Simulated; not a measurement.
**SiClOF: single-point calculation**

- system: SiClOF
- method: wB97M-V/def2-SVP, RKS

The geometry was optimised with B3LYP/def2-SVP.

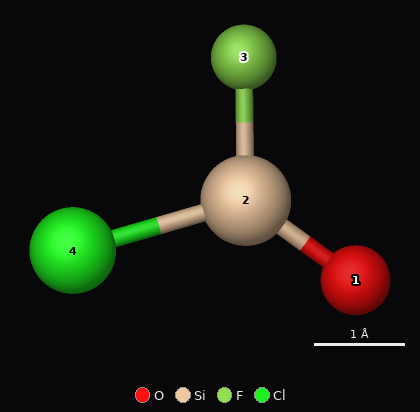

Fig. 1: The structure (ball-and-stick view, seen on its broad side; atoms are numbered from 1 in the order of the input).

### Input file
```yaml
crystal:
  periodic: [false, false, false]
  atoms:
    - symbol: O
      position_ang: [-0.167308, -0.206152, 1.698182]
    - symbol: Si
      position_ang: [0.141411, 0.268278, 0.286571]
    - symbol: F
      position_ang: [1.491913, 0.006049, -0.533111]
    - symbol: Cl
      position_ang: [-1.041516, 1.351425, -0.950343]
basis:
  gaussian: {orbitals: def2-SVP}
hamiltonian: {xc: {name: wB97M-V}}
```

Launch command:
```bash
dft run run.yaml --threads 1 --pin off --max-ram 3480MiB --events-out events.jsonl --progress --plain --runs-dir runs
```

### What the program printed
```
Functional definition: wB97M-V
  name "wB97M-V"
  parameter omega = 0.3/bohr
  parameter cx = 0.15
  parameter cx01 = 1.007
  parameter cx10 = 0.259
  parameter css00 = 0.443
  parameter css04 = -1.437
  parameter css10 = -4.535
  parameter css20 = -3.390
  parameter css43 = 4.278
  parameter cos00 = 1.000
  parameter cos10 = 1.358
  parameter cos20 = 2.924
  parameter cos21 = -8.812
  parameter cos60 = -1.390
  parameter cos61 = 9.142
  parameter b = 6.0
  parameter c = 0.01
  gx(w, u) = 1 - cx + cx01*u + cx10*w
  gss(w, u) = css00 + css04*u^4 + css10*w + css20*w^2 + css43*w^4*u^3
  gos(w, u) = cos00 + cos10*w + (cos20 + cos21*u)*w^2 + (cos60 + cos61*u)*w^6
  exchange = spin_sum(e_x_unif_sr(omega)*gx(b97_w, b97_u_x)) + cx*exact_x_sr(omega) + exact_x_lr(omega)
  correlation = spin_sum(e_c_pw_mod_same_spin*gss(b97_w, b97_u_same))
      + integral(e_c_pw_mod_opposite_spin*gos(b97_w_opposite, b97_u_opposite)) + vv10(b, c)
579 factors; integrals over basis functions are off by at most 6.8e-4 eV
148 factors; integrals over basis functions are off by at most 4.0e-6 eV
mean field evaluation 1: about -25147.4230 eV, gradient 5.9e1 eV
mean field evaluation 2: about -25134.6670 eV, gradient 1.0e2 eV
mean field evaluation 4: about -25154.3093 eV, gradient 4.5e0 eV
mean field evaluation 8: about -25154.3593 eV, gradient 2.4e-1 eV
mean field evaluation 16: about -25154.3596 eV, gradient 4.7e-5 eV
mean field -25154.35955397 eV, -924.4056633710 hartree, gradient 4.7e-5 eV, S^2 0.000000; 0 other end points of the search recorded, 0 dependent functions left out
reference -25154.35957999 eV, -924.4056643272 hartree; 24, 24 occupied and 40, 40 virtual orbitals, 579 factors
Total energy: -25154.35957999 eV, -924.4056643272 hartree
```

### Key numbers

- outcome: converged
- total energy: −924.405664 hartree
- basis functions: 64
- SCF solution under orbital rotations: stable
- hardware: 1 thread of Arm Neoverse V1, 24 GiB of memory available, shared host
- wall time: 7.5 s
- peak memory: 0.16 GiB
